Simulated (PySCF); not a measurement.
# Energy and gradient calculation, with input and output: MoNH$_{2}$O$_{2}$F

The run: energy and gradient calculation of MoNH$_{2}$O$_{2}$F. Method and program: HF/STO-3G, RHF (PySCF 2.14.0).

The geometry comes from this level: PBE0-D4/def2-TZVP. Figures and captions count atoms from 1; the log counts them from 0 in places.

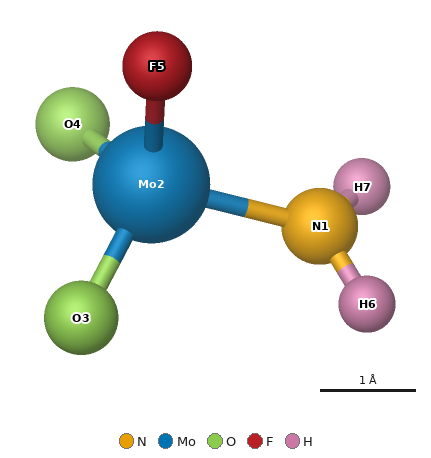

The structure as given in the input (ball-and-stick view, seen at a tilt; atoms are numbered from 1 in the order of the input). Sticks mark near contacts. Bond lengths as drawn: F–Mo 1.85 Å, H–N 1.01 Å, Mo–N 1.91 Å and Mo–O 1.67 Å.

### Key numbers

- outcome: converged
- total energy: −4236.735260 hartree
- basis functions: 49
- largest force: 4.507 eV/Å
- HOMO: −8.66 eV
- LUMO: 5.57 eV
- dipole moment: 2.19 D
- hardware: 1 thread of Intel Xeon @ 2.70GHz, 189 GiB of memory available, shared host
- wall time: 5.1 s
- peak memory: 0.12 GiB

The record of the run, not the program, notes: no relativistic term for heavy atoms.

### Input file (calc.py)
```python
from pyscf import gto, scf

mol = gto.M(
    atom='input.xyz',
    max_memory=1860,
    spin=0,
    basis='sto-3g',
    verbose=4,
)

myscf = scf.RHF(mol)
myscf.conv_tol = 1e-10
myscf.kernel()
if not myscf.converged:
    myscf = myscf.newton().run(myscf.mo_coeff, myscf.mo_occ)

etot = myscf.e_tot
print(f'total energy: {etot:.8f} hartree')
grad = myscf.nuc_grad_method().kernel()
dip = myscf.dip_moment()
pop, q = myscf.mulliken_pop()
```

### File input.xyz
```
7
FH2MoNO2
N     -0.621600     0.874900     0.442500
Mo     0.423400    -0.554900    -0.284400
O     -0.014600    -0.756700    -1.887700
O      0.089800    -1.941500     0.592800
F      2.226700    -0.150700    -0.167200
H     -1.053000     1.590400    -0.124600
H     -0.989500     0.870500     1.382900
```

Command:
```bash
OMP_NUM_THREADS=1 python calc.py
```

### Log
```
PySCF version 2.14.0

[INPUT] num. atoms = 7
[INPUT] num. electrons = 76
[INPUT] charge = 0
[INPUT] spin (= nelec alpha-beta = 2S) = 0
[INPUT] symmetry False subgroup None
[INPUT] Mole.unit = angstrom
[INPUT] Symbol           X                Y                Z      unit          X                Y                Z       unit  Magmom
[INPUT]  1 N     -0.621600000000   0.874900000000   0.442500000000 AA   -1.174653759030   1.653321386382   0.836203810120 Bohr   0.0
[INPUT]  2 Mo     0.423400000000  -0.554900000000  -0.284400000000 AA    0.800110041141  -1.048609026521  -0.537438109826 Bohr   0.0
[INPUT]  3 O     -0.014600000000  -0.756700000000  -1.887700000000 AA   -0.027590001419  -1.429955758458  -3.567236005341 Bohr   0.0
[INPUT]  4 O      0.089800000000  -1.941500000000   0.592800000000 AA    0.169697405986  -3.668903270843   1.120229646642 Bohr   0.0
[INPUT]  5 F      2.226700000000  -0.150700000000  -0.167200000000 AA    4.207853161569  -0.284781726972  -0.315962208027 Bohr   0.0
[INPUT]  6 H     -1.053000000000   1.590400000000  -0.124600000000 AA   -1.989881609167   3.005420428508  -0.235459875121 Bohr   0.0
[INPUT]  7 H     -0.989500000000   0.870500000000   1.382900000000 AA   -1.869884000257   1.645006591434   2.613302257661 Bohr   0.0

nuclear repulsion = 503.747314937385
number of shells = 25
number of NR pGTOs = 147
number of NR cGTOs = 49
basis = sto-3g
ecp = {}

******** <class 'pyscf.scf.hf.RHF'> ********
method = RHF
initial guess = minao
damping factor = 0
level_shift factor = 0
DIIS = <class 'pyscf.scf.diis.CDIIS'>
diis_start_cycle = 1
diis_space = 8
diis_damp = 0
SCF conv_tol = 1e-10
SCF conv_tol_grad = None
SCF max_cycles = 50
direct_scf = True
direct_scf_tol = 1e-13
Set gradient conv threshold to 1e-05
Initial guess from minao.
init E= -4228.65265899916
  HOMO = -0.354677106332653  LUMO = 0.0692007698242586  gap/eV = 11.53430
cycle= 1 E= -4235.85067825191  delta_E= -7.2  |g|= 1.64  |ddm|= 3.83
  HOMO = -0.12747378423972  LUMO = 0.00913876553336368  gap/eV = 3.71742
cycle= 2 E= -4234.07877313456  delta_E= 1.77  |g|= 3.29  |ddm|=  4.3
  HOMO = -0.268935035790194  LUMO = 0.160846187629261  gap/eV = 11.69494
cycle= 3 E= -4236.71693489783  delta_E= -2.64  |g|= 0.216  |ddm|=  2.7
  HOMO = -0.300152968257433  LUMO = 0.202276796598081  gap/eV = 13.67181
cycle= 4 E= -4236.73337858393  delta_E= -0.0164  |g|= 0.0601  |ddm|= 0.345
  HOMO = -0.317360896335302  LUMO = 0.205980458713023  gap/eV = 14.24084
cycle= 5 E= -4236.73495347473  delta_E= -0.00157  |g|= 0.0149  |ddm|= 0.101
  HOMO = -0.318365013355457  LUMO = 0.203268889577023  gap/eV = 14.19438
cycle= 6 E= -4236.73518161791  delta_E= -0.000228  |g|= 0.00581  |ddm|= 0.0446
  HOMO = -0.318546847707964  LUMO = 0.204241256547429  gap/eV = 14.22579
cycle= 7 E= -4236.73524438355  delta_E= -6.28e-05  |g|= 0.00355  |ddm|= 0.0278
  HOMO = -0.318208483855856  LUMO = 0.204631548246439  gap/eV = 14.22720
cycle= 8 E= -4236.7352548295  delta_E= -1.04e-05  |g|= 0.00192  |ddm|= 0.00917
  HOMO = -0.318215797333982  LUMO = 0.204769904504805  gap/eV = 14.23117
cycle= 9 E= -4236.73525899413  delta_E= -4.16e-06  |g|= 0.000931  |ddm|= 0.00742
  HOMO = -0.318288580648986  LUMO = 0.204709061887588  gap/eV = 14.23149
cycle= 10 E= -4236.73525974225  delta_E= -7.48e-07  |g|= 0.000382  |ddm|= 0.00261
  HOMO = -0.318231199498825  LUMO = 0.204713641706237  gap/eV = 14.23005
cycle= 11 E= -4236.73525998841  delta_E= -2.46e-07  |g|= 9.21e-05  |ddm|= 0.00218
  HOMO = -0.318231429939483  LUMO = 0.204721143592006  gap/eV = 14.23026
cycle= 12 E= -4236.7352599999  delta_E= -1.15e-08  |g|= 4.82e-05  |ddm|= 0.000387
  HOMO = -0.318230647468673  LUMO = 0.204717304104931  gap/eV = 14.23014
cycle= 13 E= -4236.73526000201  delta_E= -2.1e-09  |g|= 1.47e-05  |ddm|= 0.000164
  HOMO = -0.318231537441341  LUMO = 0.204718717220861  gap/eV = 14.23020
cycle= 14 E= -4236.7352600023  delta_E= -2.87e-10  |g|= 7.02e-06  |ddm|= 5.19e-05
  HOMO = -0.318231478527658  LUMO = 0.204718999261667  gap/eV = 14.23021
cycle= 15 E= -4236.73526000234  delta_E= -4e-11  |g|= 4.01e-06  |ddm|= 3.01e-05
  HOMO = -0.318231481800587  LUMO = 0.204718670482751  gap/eV = 14.23020
```

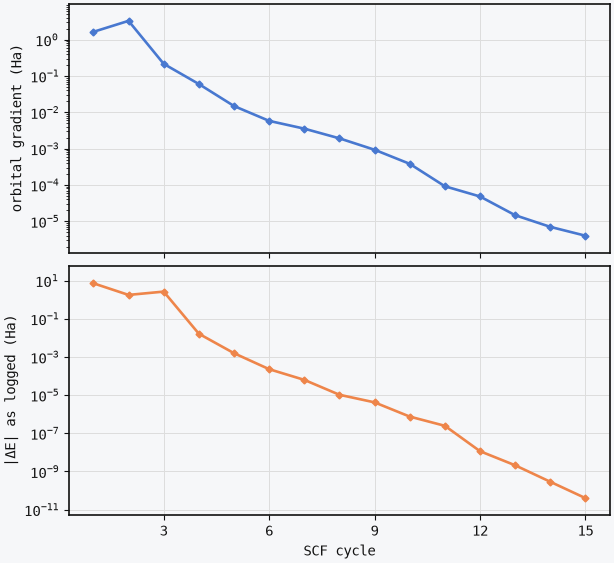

Convergence of the self-consistent field: orbital gradient and size of the energy change against the SCF cycle. The residual comes down, with one marked jump up, by a factor of about 2, at step 2.

```
Extra cycle  E= -4236.73526000235  delta_E= -1.27e-11  |g|= 3.32e-06  |ddm|= 9.57e-06
converged SCF energy = -4236.73526000235
total energy: -4236.73526000 hartree

******** <class 'pyscf.grad.rhf.Gradients'> for <class 'pyscf.scf.hf.RHF'> ********
unit = Eh/Bohr
--------------- RHF gradients ---------------
         x                y                z
0 N    -0.0288059114     0.0274141731     0.0142697311
1 Mo     0.0003929323     0.0444925666     0.0211333808
2 O    -0.0239996839    -0.0025427750    -0.0841615881
3 O    -0.0182698869    -0.0678348283     0.0524198546
4 F     0.0551805491     0.0128299620     0.0038099219
5 H     0.0080068643    -0.0099814601     0.0021080542
6 H     0.0074951365    -0.0043776383    -0.0095793545
----------------------------------------------
Dipole moment(X, Y, Z, Debye): -0.90442,  1.78471,  0.89001
 ** Mulliken pop  **
pop of  0 N 1s            1.99504
pop of  0 N 2s            1.53363
pop of  0 N 2px           1.55184
pop of  0 N 2py           1.35116
pop of  0 N 2pz           1.12146
pop of  1 Mo 1s           1.99999
pop of  1 Mo 2s           1.99946
pop of  1 Mo 3s           1.99788
pop of  1 Mo 4s           2.01365
pop of  1 Mo 5s           0.39907
pop of  1 Mo 2px          2.00002
pop of  1 Mo 2py          2.00003
pop of  1 Mo 2pz          2.00003
pop of  1 Mo 3px          1.99641
pop of  1 Mo 3py          1.99592
pop of  1 Mo 3pz          1.99567
pop of  1 Mo 4px          1.96997
pop of  1 Mo 4py          1.95486
pop of  1 Mo 4pz          1.94701
pop of  1 Mo 5px          0.44596
pop of  1 Mo 5py          0.35437
pop of  1 Mo 5pz          0.28985
pop of  1 Mo 3dxy         1.97889
pop of  1 Mo 3dyz         1.97878
pop of  1 Mo 3dz^2        1.97879
pop of  1 Mo 3dxz         1.98013
pop of  1 Mo 3dx2-y2      1.97873
pop of  1 Mo 4dxy         0.68151
pop of  1 Mo 4dyz         0.75281
pop of  1 Mo 4dz^2        0.78082
pop of  1 Mo 4dxz         0.74408
pop of  1 Mo 4dx2-y2      0.69134
pop of  2 O 1s            1.99819
pop of  2 O 2s            1.90521
pop of  2 O 2px           1.43066
pop of  2 O 2py           1.57688
pop of  2 O 2pz           1.40406
pop of  3 O 1s            1.99819
pop of  3 O 2s            1.90522
pop of  3 O 2px           1.43750
pop of  3 O 2py           1.48047
pop of  3 O 2pz           1.49361
pop of  4 F 1s            1.99900
pop of  4 F 2s            1.94989
pop of  4 F 2px           1.57360
pop of  4 F 2py           1.84972
pop of  4 F 2pz           1.88449
pop of  5 H 1s            0.82706
pop of  6 H 1s            0.82707
 ** Mulliken atomic charges  **
charge of    0N =     -0.55313
charge of    1Mo =      1.09396
charge of    2O =     -0.31499
charge of    3O =     -0.31500
charge of    4F =     -0.25671
charge of    5H =      0.17294
charge of    6H =      0.17293
```

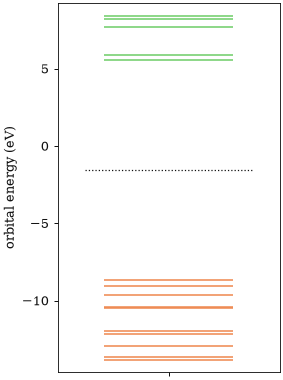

Orbital energies near the frontier; the dotted line parts filled from empty levels, and levels within 0.02 eV of each other stand side by side. Highest filled −8.66 eV, lowest empty 5.57 eV, 14.23 eV apart.
